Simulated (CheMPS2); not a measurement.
# A workflow on SiPH5 (SMILES [SiH3]P)

We compute a single-point energy (singlet SiPH5, DMRG-CASPT2(4,5)/6-31G), then the energy (singlet SiPH5, DMRG-CASPT2(4,5)/6-31G), then a single-point energy (doublet [SiPH5]+, DMRG-CASPT2(3,5)/6-31G) of H5PSi. 

The calculation is run with CheMPS2 1.8.12.

### 1 The system as given

The species is SiPH5 (7 atoms), meant as a singlet with charge 0. As SMILES, `[SiH3]P`. Geometry: relaxed at GFN2-xTB.

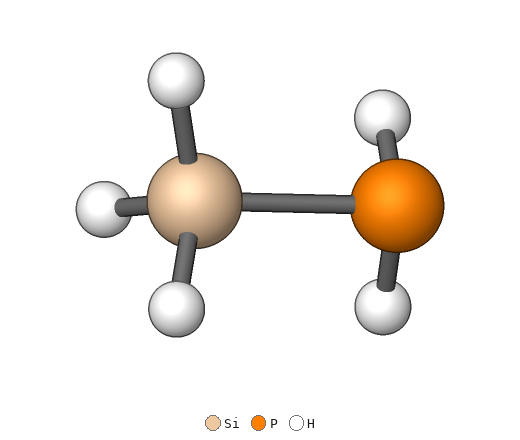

Viewed from a chosen angle; silicon light orange, phosphorus orange, hydrogen white.

### 2 The energy at DMRG-CASPT2(4,5)/6-31G (active rotation N, ground state) (run 1)

File prepare.py:

```python
from pyscf import ao2mo, gto, mcscf, mp, scf
from pyscf.tools import fcidump

mol = gto.M(atom="""
Si    -0.640830    -0.361550    -0.395920
P      1.061310    -0.009120     1.007680
H     -1.825500    -0.602940     0.426340
H     -0.298920    -1.544330    -1.184630
H     -0.890510     0.768910    -1.293660
H      0.664680     1.260240     1.387120
H      1.929760     0.488790     0.053060
""", basis="6-31g", spin=0, verbose=4)
print("nao                      = %d" % (mol.nao))
mf = scf.RHF(mol)
mf.conv_tol = 1e-10
mf.max_cycle = 200
mf.kernel()
if not mf.converged:
    mf = mf.newton().run(mf.mo_coeff, mf.mo_occ)
print("SCF energy               = %.10f" % (mf.e_tot))
# natural orbitals of MP2 give a compact matrix product state
occ_no, mo = mcscf.addons.make_natural_orbitals(mp.MP2(mf, frozen=10).run())
mf.mo_coeff = mo
# FCIDUMP for the DMRG program
cas = mcscf.CASCI(mf, 26, 14)
h1, ecore = cas.get_h1eff()
fcidump.from_integrals("FCIDUMP", h1, cas.get_h2eff(), 26, 14, nuc=ecore, ms=0)
```

File chemps2.input:

```
FCIDUMP = FCIDUMP
GROUP = 0
MULTIPLICITY = 1
NELECTRONS = 14
IRREP = 0
EXCITATION = 0
SWEEP_STATES = 50, 75, 100, 100
SWEEP_ENERGY_CONV = 1e-05, 1e-05, 1e-05, 1e-07
SWEEP_MAX_SWEEPS = 2, 3, 4, 6
SWEEP_NOISE_PREFAC = 0.05, 0.05, 0.005, 0.0
SWEEP_DVDSON_RTOL = 3e-05, 3e-05, 3e-05, 3e-06
NOCC = 5
NACT = 5
NVIR = 16
SCF_STATE_AVG = FALSE
SCF_GRAD_THR = 1e-5
SCF_MAX_ITER = 40
SCF_DIIS_THR = 0.0
SCF_ACTIVE_SPACE = N
CASPT2_CALC = TRUE
CASPT2_ORBS = A
CASPT2_IPEA = 0.0
CASPT2_IMAG = 0.1
CASPT2_CUMUL = FALSE
PRINT_CORR = FALSE
TMP_FOLDER = .
```

Command:

```bash
$ python prepare.py && chemps2 --file=chemps2.input
```

Standard output:

```text
$ python prepare.py

[... 148 lines left out ...]
***     Minimum energy           = -632.453292959794
[... 86 lines left out ...]
DMRGSCF::solve : Rotated the active space to natural orbitals, sorted according to the NOON.
[... 62 lines left out ...]
***     Maximum discarded weight during the last sweep     = 0
[... 79 lines left out ...]
***     Maximum discarded weight during the last sweep     = 0
[... 130 lines left out ...]
CASPT2 : Reference weight     = 0.955800574581188
[... 3 lines left out ...]
E_CASSCF + E_CASPT2 = E_0 + E_1 + E_2 = -632.558123501973
```

It took 3.3 s on 1 thread of Arm Neoverse V2, shared host; peak memory 0.12 GiB.

### 3 The distorted shape: the energy at DMRG-CASPT2(4,5)/6-31G (active rotation N, ground state) (run 2)

File prepare.py:

```python
from pyscf import ao2mo, gto, mcscf, mp, scf
from pyscf.tools import fcidump

mol = gto.M(atom="""
Si    -0.323532    -1.377020    -0.699467
P      1.378608    -1.024590     0.704133
H     -1.508202    -1.618410     0.122793
H      0.018378    -2.559800    -1.488177
H     -0.573212    -0.246560    -1.597207
H      0.664680     1.260240     1.387120
H      2.247058    -0.526680    -0.250487
""", basis="6-31g", spin=0, verbose=3, max_memory=2000)
print("nao                            = %d" % (mol.nao))
mf = scf.RHF(mol)
mf.conv_tol = 1e-10
mf.max_cycle = 200
mf.kernel()
if not mf.converged:
    mf = mf.newton().run(mf.mo_coeff, mf.mo_occ)
print("E(SCF)                         = %.10f" % (mf.e_tot))
# natural orbitals of MP2 give a compact matrix product state
occ_no, mo = mcscf.addons.make_natural_orbitals(mp.MP2(mf, frozen=10).run())
mf.mo_coeff = mo
# write the integrals of the correlated orbitals
cas = mcscf.CASCI(mf, 26, 14)
h1, ecore = cas.get_h1eff()
fcidump.from_integrals("FCIDUMP", h1, cas.get_h2eff(), 26, 14, nuc=ecore, ms=0)
```

chemps2.input is that of step 2.

Command:

```bash
$ python prepare.py && chemps2 --file=chemps2.input
```

Standard output:

```text
$ python prepare.py
nao                            = 36
converged SCF energy = -632.315376886536
E(SCF)                         = -632.3153768865
E(RMP2) = -632.449233533267  E_corr = -0.133856646730316
E(SCS-RMP2) = -632.462676559362  E_corr = -0.147299672825663

$ chemps2 --file=chemps2.input

Running chemps2 version 1.8.12 () with the following options:

[... 75 lines left out ...]
***     Minimum energy           = -632.378386413557
[... 79 lines left out ...]
DMRGSCF::solve : Rotated the active space to natural orbitals, sorted according to the NOON.
[... 54 lines left out ...]
***     Maximum discarded weight during the last sweep     = 0
[... 81 lines left out ...]
***     Maximum discarded weight during the last sweep     = 0
[... 112 lines left out ...]
CASPT2 : Reference weight     = 0.954338466683258
[... 3 lines left out ...]
E_CASSCF + E_CASPT2 = E_0 + E_1 + E_2 = -632.478515087503
```

Run time: 2.8 s. Hardware: 1 thread of Arm Neoverse V2, shared host; peak memory 0.12 GiB.

### 4 The doublet cation: the energy at DMRG-CASPT2(3,5)/6-31G (active rotation N, ground state) (run 3)

File integrals.py:

```python
from pyscf import ao2mo, gto, mcscf, mp, scf
from pyscf.tools import fcidump

mol = gto.M(atom="""
Si    -0.640830    -0.361550    -0.395920
P      1.061310    -0.009120     1.007680
H     -1.825500    -0.602940     0.426340
H     -0.298920    -1.544330    -1.184630
H     -0.890510     0.768910    -1.293660
H      0.664680     1.260240     1.387120
H      1.929760     0.488790     0.053060
""", basis="6-31g", charge=1, spin=1, verbose=4)
print("basis functions: %d" % (mol.nao))
mf = scf.ROHF(mol)
mf.conv_tol = 1e-10
mf.max_cycle = 200
mf.kernel()
if not mf.converged:
    mf = mf.newton().run(mf.mo_coeff, mf.mo_occ)
print("SCF energy: %.10f" % (mf.e_tot))
# rotate to MP2 natural orbitals
occ_no, mo = mcscf.addons.make_natural_orbitals(mp.MP2(mf.to_uhf(), frozen=10).run())
mf.mo_coeff = mo
# write the integrals of the correlated orbitals
cas = mcscf.CASCI(mf, 26, 13)
h1, ecore = cas.get_h1eff()
fcidump.from_integrals("FCIDUMP", h1, cas.get_h2eff(), 26, 13, nuc=ecore, ms=1)
```

File dmrg.input:

```
FCIDUMP = FCIDUMP
GROUP = 0
MULTIPLICITY = 2
NELECTRONS = 13
IRREP = 0
EXCITATION = 0
SWEEP_STATES = 50, 75, 100, 100
SWEEP_ENERGY_CONV = 1e-05, 1e-05, 1e-05, 1e-07
SWEEP_MAX_SWEEPS = 2, 3, 4, 6
SWEEP_NOISE_PREFAC = 0.05, 0.05, 0.005, 0.0
SWEEP_DVDSON_RTOL = 3e-05, 3e-05, 3e-05, 3e-06
NOCC = 5
NACT = 5
NVIR = 16
SCF_STATE_AVG = FALSE
SCF_GRAD_THR = 1e-5
SCF_MAX_ITER = 40
SCF_DIIS_THR = 1e-2
SCF_ACTIVE_SPACE = N
CASPT2_CALC = TRUE
CASPT2_ORBS = A
CASPT2_IPEA = 0.0
CASPT2_IMAG = 0.1
CASPT2_CUMUL = FALSE
PRINT_CORR = FALSE
TMP_FOLDER = .
```

Command:

```bash
$ python integrals.py && chemps2 --file=dmrg.input
```

Standard output:

```text
$ python integrals.py

[... 159 lines left out ...]
***     Minimum energy           = -632.116972968158
[... 52 lines left out ...]
***     Maximum discarded weight during the last sweep     = 0
[... 65 lines left out ...]
***     Maximum discarded weight during the last sweep     = 0
[... 115 lines left out ...]
***     Maximum discarded weight during the last sweep     = 0
[... 80 lines left out ...]
CASPT2 : Reference weight     = 0.953962431116907
[... 4 lines left out ...]
Info on system( rm CheMPS2_DIIS.h5 ) = 0
```

Wall time 2.7 s (1 thread of Arm Neoverse V2, shared host); peak memory 0.12 GiB.

### 5 Results

| quantity | value |
| --- | --- |
| run 1, DMRG-CASPT2(4,5)/6-31G: total energy | -632.55812 Eh |
| distorted shape: total energy | -632.47852 Eh |
| doublet cation: total energy | -632.21872 Eh |
| energy change with the P2–H6 bond stretched from 1.383 to 2.489 Å | 2.166 eV |
| vertical ionisation energy (to the doublet cation) | 9.236 eV |

What this shows: With the P2–H6 bond stretched from 1.383 to 2.489 Å the energy rises by 2.17 eV (50 kcal/mol). The first shape isn't relaxed at this level, so the change isn't measured from a minimum. Removing an electron at fixed nuclei costs 9.24 eV (213 kcal/mol).
